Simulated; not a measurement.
## GaAs (6H polytype, cell built by hand): band edges, effective masses and transport

Wanted: the gap, valleys, effective masses and constant-relaxation-time transport of GaAs (6H polytype, cell built by hand).

Method: DFT r2SCAN, scalar-relativistic, plane waves, PAW; PAW set soft_1.

## Step 1: Starting point

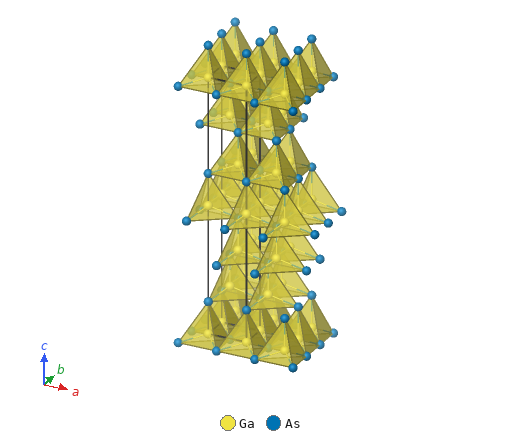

The starting structure, seen slightly off an axis (gallium yellow, arsenic blue). 2×2×1 cells are drawn. Some periodic images of atoms are drawn too.

## Step 2: A first look on a coarse mesh

A cheap first run: it tells metal from semiconductor and sets the mesh and the occupations of what follows.

input.yaml reads:

```yaml
crystal:
  lattice:
    - [3.998, 0.0, 0.0]
    - [-1.999, 3.46237, 0.0]
    - [0.0, 0.0, 19.58612]
  atoms:
    - { symbol: Ga, position: [0.0, 0.0, 0.0] }
    - { symbol: Ga, position: [0.333333, 0.666667, 0.166667] }
    - { symbol: Ga, position: [0.666667, 0.333333, 0.333333] }
    - { symbol: Ga, position: [0.0, 0.0, 0.5] }
    - { symbol: Ga, position: [0.666667, 0.333333, 0.666667] }
    - { symbol: Ga, position: [0.333333, 0.666667, 0.833333] }
    - { symbol: As, position: [0.0, 0.0, 0.125] }
    - { symbol: As, position: [0.333333, 0.666667, 0.291667] }
    - { symbol: As, position: [0.666667, 0.333333, 0.458333] }
    - { symbol: As, position: [0.0, 0.0, 0.625] }
    - { symbol: As, position: [0.666667, 0.333333, 0.791667] }
    - { symbol: As, position: [0.333333, 0.666667, 0.958333] }
kpoints:
  mp_grid: { grid: [6, 6, 1] }
hamiltonian:
  xc: r2scan
  pseudopotentials: { kind: paw, paw: { folder: soft_1 } }
scf:
  occupations: { method: gaussian, width: 0.1 }
output:
  forces: true
  stress: true
  eigenvalues: true
```

Launch:

```bash
$ dft run input.yaml --threads 4 --pin off --max-ram 10240MiB --backend cpu --events-out ev --progress --plain --runs-dir out
```

Numbers of over 12 decimals in the logs are rounded to 6 here.

The program printed:

```text
Warning: the atoms were moved onto the symmetric positions of the space group found under crystal.symmetry.tolerance 1.0e-5 (fractional; no operation is sought that the atoms, as they stand in a round, miss by more than twice it, and no atom is moved by as much as it), and the run uses the moved positions. Before a round's move an operation carried an atom to 4.00e-6 Å from where it should land, the largest such dist [...]
Engine: dft, x86_64-unknown-linux-gnu
Pseudopotentials: kind: paw
Pseudopotential: Ga, paw, valence charge 13, recommended cutoff 500 eV (meta_gga), soft_1/Ga.paw
Pseudopotential: As, paw, valence charge 15, recommended cutoff 500 eV (meta_gga), soft_1/As.paw
Functional definition: r2SCAN
  parameter k0 = 0.174
  parameter k1 = 0.065
  parameter a1 = 4.9479
  exchange = r2scan_x(k0 = k0, k1 = k1, a1 = a1)
  correlation = r2scan_c
Crystal: 12 atoms, lattice volume = 271.122 Å³
Basis set: ecut = 500 eV, 6929 PW (Γ), exchange–correlation on 120×120×576 points (64 copies of the dense FFT grid, shifted against one another)
Bands: 101, of which v1, the nominal top of the filled ones, is band 84 counted from 1 (83 counted from 0)
Symmetry: 12 space group operations
Space group: P63mc (ITA 186), of the structure as read, at distance tolerance 6.5e-5 Å
k-points: 7 of 36
Non-local potential: Ga, projectors of the file, l = 0: 2, l = 1: 2, l = 2: 3, l = 3: 1
Non-local potential: As, projectors of the file, l = 0: 2, l = 1: 2, l = 2: 3, l = 3: 1
PAW form: soft (Blöchl's): semilocal exchange-correlation on the pseudo side does not see the compensation charge
PAW frozen core: Ga, regenerated for the run's functional (the file was generated under x = pbe(κ = 0.804, μ = 0.219515), c = pbe(β = 0.066725))
PAW frozen core: As, regenerated for the run's functional (the file was generated under x = pbe(κ = 0.804, μ = 0.219515), c = pbe(β = 0.066725))
PAW one-centre angular grid: Ga, 590 points (default); XC on 160 Gauss nodes
PAW one-centre angular grid: As, 590 points (default); XC on 160 Gauss nodes
Initial density: superposition of atomic densities (chi_scale 0.1, normalization cell, long waves kept (reshape's long-wave potential 0.00 eV rms))
Initial wavefunctions: pseudopotential atomic-orbital guess
Functional: x = r2scan, c = r2scan; τ floored in thin density (d = 2e-4 eV/Å³)
iter 1 solved again at ethr=2.05e-3 eV; its pass at ethr=3.10e-3 eV (dr2=3.44e0 eV) is discarded
SCF iter   1: F=—  HF=-51934.500451 eV  |F-HF|=—  |Δ(HF+E_count)|=         —  Δρ=4.93e-2  dr2=3.44e0  dr2_τ=3.42e-2  ethr=2.05e-3  ⟨swp⟩=1.1  Hψ=3420  notcnv=0
preconditioner: auto → Resta (q_TF=auto, 2.519 Å⁻¹)  ε∞=3.3  [insulator: Δε(μ)=0.848 eV  Ē_g=15.572 eV  σ=0.100 eV  W_gap=1.00  n_scr=80 (ndim 8)  ℏωp=23.4 eV  f_vac=0.005  D(μ)=0.00/eV (n_scr^D=0)  ε∞_Penn≈3.3]
SCF iter   2: F=—  HF=-51934.532290 eV  |F-HF|=—  |Δ(HF+E_count)|=   3.18e-2  Δρ=2.69e-2  dr2=1.19e0  dr2_τ=5.28e-3  ethr=2.05e-3  ⟨swp⟩=2.0  Hψ=826  notcnv=0
SCF iter   3: F=—  HF=-51934.581905 eV  |F-HF|=—  |Δ(HF+E_count)|=   4.96e-2  Δρ=5.36e-3  dr2=7.88e-2  dr2_τ=1.05e-3  ethr=7.07e-4  ⟨swp⟩=2.6  Hψ=1202  notcnv=0
SCF iter   4: F=—  HF=-51934.510044 eV  |F-HF|=—  |Δ(HF+E_count)|=   7.19e-2  Δρ=2.48e-3  dr2=1.33e-2  dr2_τ=1.02e-4  ethr=4.69e-5  ⟨swp⟩=2.0  Hψ=1404  notcnv=0
SCF iter   5: F=—  HF=-51934.515952 eV  |F-HF|=—  |Δ(HF+E_count)|=   5.91e-3  Δρ=5.73e-4  dr2=5.42e-4  dr2_τ=2.13e-5  ethr=7.89e-6  ⟨swp⟩=3.0  Hψ=1295  notcnv=0
SCF iter   6: F=—  HF=-51934.515285 eV  |F-HF|=—  |Δ(HF+E_count)|=   6.67e-4  Δρ=2.31e-4  dr2=7.96e-5  dr2_τ=1.85e-6  ethr=3.23e-7  ⟨swp⟩=2.0  Hψ=1295  notcnv=0
SCF iter   7: F=—  HF=-51934.515421 eV  |F-HF|=—  |Δ(HF+E_count)|=   1.36e-4  Δρ=7.36e-5  dr2=1.18e-5  dr2_τ=1.61e-7  ethr=4.74e-8  ⟨swp⟩=2.0  Hψ=1085  notcnv=0
SCF iter   8: F=—  HF=-51934.515435 eV  |F-HF|=—  |Δ(HF+E_count)|=   1.41e-5  Δρ=1.46e-5  dr2=5.55e-7  dr2_τ=8.51e-9  ethr=7.01e-9  ⟨swp⟩=2.0  Hψ=1085  notcnv=0
SCF iter   9: F=-51934.515435 eV  HF=-51934.515435 eV  |F-HF|=1.75e-10  |Δ(HF+E_count)|=   4.17e-7  Δρ=3.26e-6  dr2=2.43e-8  dr2_τ=2.95e-10  ethr=5.95e-11  ⟨swp⟩=5.1  Hψ=2973  notcnv=0
SCF 1 converged in 9 iterations: F = -51934.515435 eV  dr2 = 2.43e-8
  greatest PAW one-centre occupation: 0.999 electrons in one spin orbital (limit 2), on the As atom at site 9 (counted from 0), in its partial waves of l = 2
SCF converged after 9 iterations
Free energy (F): -51934.515435 eV
Harris-Foulkes:  -51934.515435 eV  (|F-HF|=1.75e-10)
Internal energy: -51934.515435 eV  (E = F + TS)
E sigma→0 (E₀):  -51934.515435 eV
Fermi energy:    8.221375 eV
--- Per-component energies (eV) ---
  E_band       = -2030.758350
  E_kinetic    = 1254.116467
  E_local      = -21983.969417  (includes V_loc(G=0)·N_el)
  E_nonlocal   = -2904.381640
  E_hartree    = 12825.885701
  E_xc         = -741.770960
  E_vxc        = -816.124849  (∫ρ·V_xc dr)
  E_paw        = -24188.134587  (= ΣΔE_a)
  E_vpaw       = -3274.906660  (= ΣTr[D̂ρ^β])
  E_aug_tail   = 0.000314  (compensation charges beyond the density's cutoff)
  E_vtau       = 42.724652  (kinetic-family band-sum trace: ∫τ·v_τ [+ j·A + Jᵃ·Aᵃ] dr)
  E_ewald      = -16183.598556
  E_core_change = -12.662758  (= ΣΔE_core)
  E_smearing   = -0.000000  (= −TS)
  E_closure    = 0.000000  (closes the sum)
  Σ components = -51934.515435   (vs F -51934.515435, Δ=0.00e0)
--- Forces (eV/Å), atoms counted from 1 ---
  atom   1  Ga    -0.00000000    -0.00000000    -0.05018502
  atom   2  Ga     0.00000000     0.00000000     0.04637124
  atom   3  Ga     0.00000000     0.00000000     0.01086739
  atom   4  Ga    -0.00000000     0.00000000    -0.05018502
  atom   5  Ga     0.00000000    -0.00000000     0.04637124
  atom   6  Ga     0.00000000    -0.00000000     0.01086739
  atom   7  As     0.00000000     0.00000000     0.07370102
  atom   8  As    -0.00000000     0.00000000    -0.01455130
  atom   9  As    -0.00000000    -0.00000000    -0.06620928
  atom  10  As     0.00000000     0.00000000     0.07370102
  atom  11  As    -0.00000000    -0.00000000    -0.01455130
  atom  12  As    -0.00000000    -0.00000000    -0.06620928
  max |Σ_I F_I| component: 1.19e-5 eV/Å
--- Stress (GPa, compression-positive) ---
        0.326986       0.000000      -0.000000
       -0.000000       0.326986      -0.000000
       -0.000000      -0.000000       0.579058
  P = ⅓ Tr σ = 0.4110 GPa (4.110 kbar)
--- Band table (eV; the first three rows and the last of 7) ---
  k-point 0: bands = [... 80 lower, 7.3318, 7.6609, 7.7035, 7.7035, 8.7326, 8.9503, 9.1294, 9.3384, ... 13 higher]
  k-point 1: bands = [... 80 lower, 6.8922, 6.9168, 7.2780, 7.3631, 9.9218, 10.0845, 10.1867, 10.5341, ... 13 higher]
  k-point 2: bands = [... 80 lower, 6.2483, 6.2560, 6.5472, 6.7561, 9.3234, 9.3843, 9.8627, 10.1684, ... 13 higher]
  k-point 6: bands = [... 80 lower, 5.1476, 5.6514, 5.7357, 5.7357, 10.2498, 10.2498, 10.2508, 11.6557, ... 13 higher]
```

Wall time 30 s (4 threads of Intel Xeon at 2.50GHz (Skylake/Cascade Lake), shared host); peak memory 1.3 GiB; 73 s of CPU time.

A gap read on the k-mesh alone can miss the band edges.

This step gave:

```
free energy                         : -51934.5154 eV
pressure                            : 0.4110 GPa
energy per atom                     : -4327.8763 eV
volume per atom                     : 22.59 Å³/atom
VBM k                               : 0, 0, 0
CBM k                               : 0, 0, 0
gap on the ground-state mesh        : 1.029 eV
direct gap on the ground-state mesh : 1.029 eV
```

Force by atom:

| atom | x (eV/Å) | y (eV/Å) | z (eV/Å) | size |
| --- | --- | --- | --- | --- |
| Ga1 | 0.0000 | 0.0000 | -0.0502 | 0.0502 |
| Ga2 | 0.0000 | 0.0000 | 0.0464 | 0.0464 |
| Ga3 | 0.0000 | 0.0000 | 0.0109 | 0.0109 |
| Ga4 | 0.0000 | 0.0000 | -0.0502 | 0.0502 |
| Ga5 | 0.0000 | 0.0000 | 0.0464 | 0.0464 |
| Ga6 | 0.0000 | 0.0000 | 0.0109 | 0.0109 |
| As7 | 0.0000 | 0.0000 | 0.0737 | 0.0737 |
| As8 | 0.0000 | 0.0000 | -0.0146 | 0.0146 |
| As9 | 0.0000 | 0.0000 | -0.0662 | 0.0662 |
| As10 | 0.0000 | 0.0000 | 0.0737 | 0.0737 |
| As11 | 0.0000 | 0.0000 | -0.0146 | 0.0146 |
| As12 | 0.0000 | 0.0000 | -0.0662 | 0.0662 |

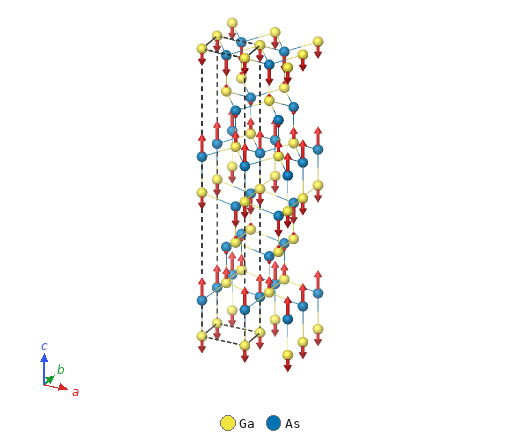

Force as arrows, the longest 0.0737 eV/Å. Bonds to atoms that aren't drawn are left out. 2×2×1 cells are drawn. Some periodic images of atoms are drawn too.

The cell starts near rest (0.4 GPa), and the mesh shows a gap of 1.03 eV.

## Step 3: Relaxation

Gaps and masses hang on the geometry, which is therefore relaxed at this level first.

Edit input.yaml of step 2 so:

```diff
@@ -19,3 +19,3 @@
 kpoints:
-  mp_grid: { grid: [6, 6, 1] }
+  mp_grid: { grid: [9, 9, 2] }
 hamiltonian:
@@ -24,3 +24,3 @@
 scf:
-  occupations: { method: gaussian, width: 0.1 }
+  occupations: { method: gaussian, width: 0.02 }
 output:
@@ -29 +29,10 @@
   eigenvalues: true
+  write_density: true
+  write_potential: true
+  elf: true
+  volumetric_format: npy
+relax:
+  adjacent_minimum: "off"
+  f_tol: 0.005
+  max_steps: 80
+  cell: { stress_tol: 0.05 }
```

The program printed:

```text
[...]
Crystal: 12 atoms, lattice volume = 271.122 Å³
Basis set: ecut = 500 eV, 6929 PW (Γ), exchange–correlation on 120×120×576 points (64 copies of the dense FFT grid, shifted against one another)
Bands: 101, of which v1, the nominal top of the filled ones, is band 84 counted from 1 (83 counted from 0)
Symmetry: 12 space group operations
[...]
k-points: 24 of 162
[...]
SCF iter   9: F=-51934.589895 eV  HF=-51934.589895 eV  |F-HF|=4.95e-9  |Δ(HF+E_count)|=   4.42e-7  Δρ=3.58e-6  dr2=3.74e-8  dr2_τ=4.44e-10  ethr=5.95e-11  ⟨swp⟩=9.5  Hψ=15894  notcnv=0
SCF 1 converged in 9 iterations: F = -51934.589895 eV  dr2 = 3.74e-8
[...]
relax step   1: F+E_penalty+E_count = -51934.58989516 eV  Δ(F+E_penalty+E_count) = +0.000e0 eV  max|allowed force component| = 8.100e-2 eV/Å  Δτ_max = 0.0000 Å  P = +0.434 GPa  Ω = 271.122 Å³  (9 SCF iters, dr2 threshold 1.00e-7 eV, accepted)
Crystal: 12 atoms, lattice volume = 272.621 Å³
Basis set: ecut = 500 eV, 6953 PW (Γ), exchange–correlation on 120×120×576 points (64 copies of the dense FFT grid, shifted against one another)
[...]
SCF iter   6: F=-51934.593115 eV  HF=-51934.593115 eV  |F-HF|=1.26e-8  |Δ(HF+E_count)|=   1.44e-7  Δρ=6.76e-6  dr2=1.92e-7  dr2_τ=2.16e-9  ethr=7.14e-10  ⟨swp⟩=9.0  Hψ=19118  notcnv=0
SCF 2 converged in 6 iterations: F = -51934.593115 eV  dr2 = 1.92e-7
relax step   2: F+E_penalty+E_count = -51934.59311489 eV  Δ(F+E_penalty+E_count) = -3.220e-3 eV  max|allowed force component| = 4.505e-2 eV/Å  Δτ_max = 0.0128 Å  P = +0.023 GPa  Ω = 272.621 Å³  energy of the carried Pulay correction = -3.773e-4 eV  (6 SCF iters, dr2 threshold 1.20e-6 eV, accepted)
Crystal: 12 atoms, lattice volume = 272.676 Å³
Basis set: ecut = 500 eV, 6941 PW (Γ), exchange–correlation on 120×120×576 points (64 copies of the dense FFT grid, shifted against one another)
[...]
SCF iter   5: F=-51934.593815 eV  HF=-51934.593815 eV  |F-HF|=4.31e-8  |Δ(HF+E_count)|=   1.23e-7  Δρ=6.13e-6  dr2=9.58e-8  dr2_τ=1.06e-9  ethr=7.55e-11  ⟨swp⟩=10.1  Hψ=21064  notcnv=0
SCF 3 converged in 5 iterations: F = -51934.593815 eV  dr2 = 9.58e-8
[...]
relax step   3: F+E_penalty+E_count = -51934.59381527 eV  Δ(F+E_penalty+E_count) = -7.004e-4 eV  max|allowed force component| = 8.524e-3 eV/Å  Δτ_max = 0.0040 Å  P = +0.011 GPa  Ω = 272.676 Å³  energy of the carried Pulay correction = -3.912e-4 eV  (5 SCF iters, dr2 threshold 1.27e-7 eV, accepted)
[...]
relax step   4: F+E_penalty+E_count = -51934.59381962 eV  Δ(F+E_penalty+E_count) = -4.352e-6 eV  max|allowed force component| = 2.522e-4 eV/Å  Δτ_max = 0.0005 Å  P = +0.000 GPa  Ω = 272.716 Å³  energy of the carried Pulay correction = -4.013e-4 eV  (5 SCF iters, dr2 threshold 4.54e-9 eV, accepted)
[...]
SCF iter   5: F=-51934.594226 eV  HF=-51934.594226 eV  |F-HF|=2.91e-11  |Δ(HF+E_count)|=   1.58e-9  Δρ=1.40e-7  dr2=2.85e-11  dr2_τ=1.07e-12  ethr=1.00e-12  ⟨swp⟩=6.0  Hψ=10857  notcnv=0
SCF 5 converged in 5 iterations: F = -51934.594226 eV  dr2 = 2.85e-11
relax step   5: F+E_penalty+E_count = -51934.59422625 eV  Δ(F+E_penalty+E_count) = -4.066e-4 eV  max|allowed force component| = 2.489e-4 eV/Å  Δτ_max = 0.0000 Å  P = +0.001 GPa  Ω = 272.716 Å³  stress off target by 2.47e-3 GPa  SCF on the basis re-selected at this cell (its energy is not comparable with the rows above)  (5 SCF iters)
basis re-selected at this cell: Δ(F+E_penalty+E_count) = -4.066e-4 eV, ΔP = +0.001 GPa vs the last step (what re-selecting the basis moved, of the pressure what is left beyond the Pulay correction that the steps carried, after the strain that the cell walked since its last selection, with what the two solves' SCF thresholds leave and, on support functions, any second-order correction that the steps lacked; it is no m [...]
SCF converged after 5 iterations
Free energy (F): -51934.594226 eV
[...]
Internal energy: -51934.594226 eV  (E = F + TS)
E sigma→0 (E₀):  -51934.594226 eV
Fermi energy:    8.114237 eV
[...]
--- Forces (eV/Å), atoms counted from 1 ---
  atom   1  Ga     0.00000000    -0.00000000     0.00024035
  atom   2  Ga     0.00000000     0.00000000    -0.00018353
  atom   3  Ga     0.00000000     0.00000000    -0.00016799
  atom   4  Ga     0.00000000     0.00000000     0.00024035
  atom   5  Ga     0.00000000    -0.00000000    -0.00018353
  atom   6  Ga    -0.00000000    -0.00000000    -0.00016799
  atom   7  As     0.00000000    -0.00000000    -0.00024961
  atom   8  As     0.00000000     0.00000000     0.00023346
  atom   9  As    -0.00000000     0.00000000     0.00012289
  atom  10  As    -0.00000000     0.00000000    -0.00024961
  atom  11  As     0.00000000    -0.00000000     0.00023346
  atom  12  As     0.00000000    -0.00000000     0.00012289
  max |Σ_I F_I| component: 8.85e-6 eV/Å
--- Stress (GPa, compression-positive) ---
        0.000854       0.000000       0.000000
        0.000000       0.000854       0.000000
        0.000000       0.000000       0.002469
  P = ⅓ Tr σ = 0.0014 GPa (0.014 kbar)
--- Band table (eV; the first three rows and the last of 24) ---
  k-point 0: bands = [... 80 lower, 7.2628, 7.5640, 7.6282, 7.6282, 8.6000, 8.8901, 9.0747, 9.2563, ... 13 higher]
  k-point 1: bands = [... 80 lower, 7.5137, 7.5137, 7.5137, 7.5137, 8.9512, 8.9512, 9.3504, 9.3504, ... 13 higher]
  k-point 2: bands = [... 80 lower, 7.0261, 7.0611, 7.3927, 7.4683, 9.5810, 9.7818, 9.9103, 10.1217, ... 13 higher]
  k-point 23: bands = [... 80 lower, 5.3531, 5.3531, 5.5487, 5.5487, 10.5668, 10.5668, 10.6189, 10.6189, ... 13 higher]
--- Relaxed structure (4 steps of the walk, 4 accepted, 1 SCFs on fresh bases) ---
  F+E_penalty+E_count = -51934.59422625 eV   max|allowed force component| = 2.489e-4 eV/Å   (the final SCF, on the basis selected at the relaxed cell)
  cell:  # Å, volume = 272.7164 Å³
    - [4.001401, 0, 2.9049570690706704e-18]
    - [-2.000701, 3.465315, -1.1307057055415173e-18]
    - [1.423132420460314e-17, 1.820221882098168e-18, 19.667828]
  atoms:
    - { symbol: Ga, position: [-1.0540661081503616e-19, 0, -0.000135566] }
    - { symbol: Ga, position: [0.333333, 0.666667, 0.167039] }
    - { symbol: Ga, position: [0.666667, 0.333333, 0.333280] }
    - { symbol: Ga, position: [-1.0540661081503511e-19, 0, 0.499864] }
    - { symbol: Ga, position: [0.666667, 0.333333, 0.667039] }
    - { symbol: Ga, position: [0.333333, 0.666667, 0.833280] }
    - { symbol: As, position: [1.9756028397826966e-19, 0, 0.125254] }
    - { symbol: As, position: [0.333333, 0.666667, 0.291652] }
    - { symbol: As, position: [0.666667, 0.333333, 0.457911] }
    - { symbol: As, position: [1.9756028397827043e-19, 0, 0.625254] }
    - { symbol: As, position: [0.666667, 0.333333, 0.791652] }
    - { symbol: As, position: [0.333333, 0.666667, 0.957911] }
```

The job ended after 5.7 min (4 threads; peak memory 1.8 GiB).

The steps of the relaxation:

| step | energy less that of the first step (eV) | largest force component (eV/Å) | pressure (GPa) | volume (Å³) |
| --- | --- | --- | --- | --- |
| 1 | 0.0000 | 0.0810 | 0.43 | 271.12 |
| 2 | -0.0032 | 0.0450 | 0.02 | 272.62 |
| 3 | -0.0039 | 0.0085 | 0.01 | 272.68 |
| 4 | -0.0039 | 0.0003 | 0.00 | 272.72 |
| 5* | -0.0043 | 0.0002 | 0.00 | 272.72 |

Relaxation steps marked * repeat the geometry before them on a plane-wave basis chosen anew for their cell, so energy and pressure can jump there.

The run keeps the 12 symmetry operations that it works with, so distortions that break them were not tested.

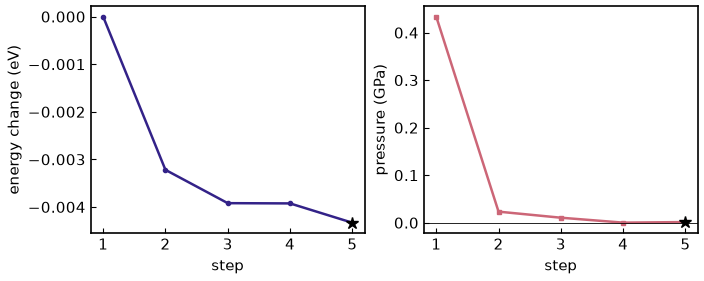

Energy and pressure along the relaxation. Stars mark steps on a basis chosen anew.

| conventional cell, symmetrised | before | after | change |
| --- | --- | --- | --- |
| a (Å) | 3.998 | 4.001 | +0.1 % |
| b (Å) | 3.998 | 4.001 | +0.1 % |
| c (Å) | 19.586 | 19.668 | +0.4 % |
| volume (Å³/atom) | 22.59 | 22.73 | +0.6 % |

Numbers from this step:

* free energy: -51934.5942 eV
* pressure: 0.001392 GPa
* energy per atom: -4327.8829 eV
* volume per atom: 22.73 Å³/atom
* gap on the ground-state mesh: 0.9719 eV
* direct gap on the ground-state mesh: 0.9719 eV

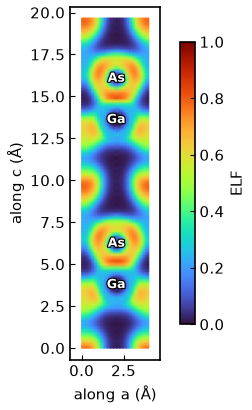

ELF in the ac plane at fractional y = 0.000, with atoms of Ga and As within 0.2 Å of it. It is the smooth field of the valence electrons, not physical close to the nuclei. The map starts off the cell's origin, so that atoms lie inside it.

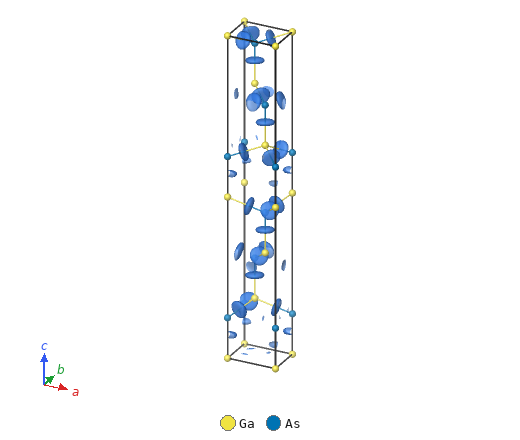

Surface of ELF = 0.74. Bonds to atoms that aren't drawn are left out.

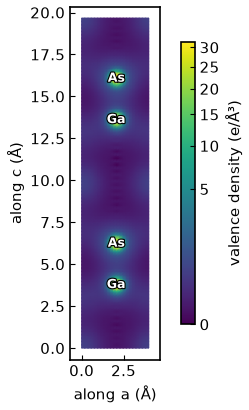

Valence density in the ac plane at fractional y = 0.000, with atoms of Ga and As within 0.2 Å of it. It is the smooth field of the valence electrons, not physical close to the nuclei. The map starts off the cell's origin, so that atoms lie inside it. The colour scale is stretched toward low values.

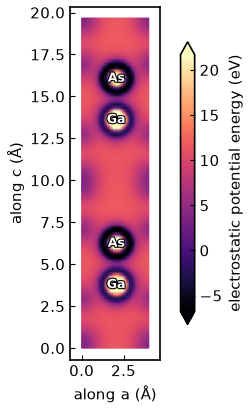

Electrostatic potential energy in the ac plane at fractional y = 0.000, with atoms of Ga and As within 0.2 Å of it. With pseudopotentials it is smooth inside the atoms' cores, unlike the true potential. The map starts off the cell's origin, so that atoms lie inside it.

(Part 1 of 3 ends here.)

[Launcher and loader lines and one remark on files are left out of these logs.]

[Logs are printed without paths, hosts, clocks, repeated set-up lines and the standing remarks that a program may print on its own settings, such as how far it seeks lower states.]

[Hosts, paths, dates, database ids (printed as entryN), source tags and the programs' standing remarks are cut or masked in the printed files.]
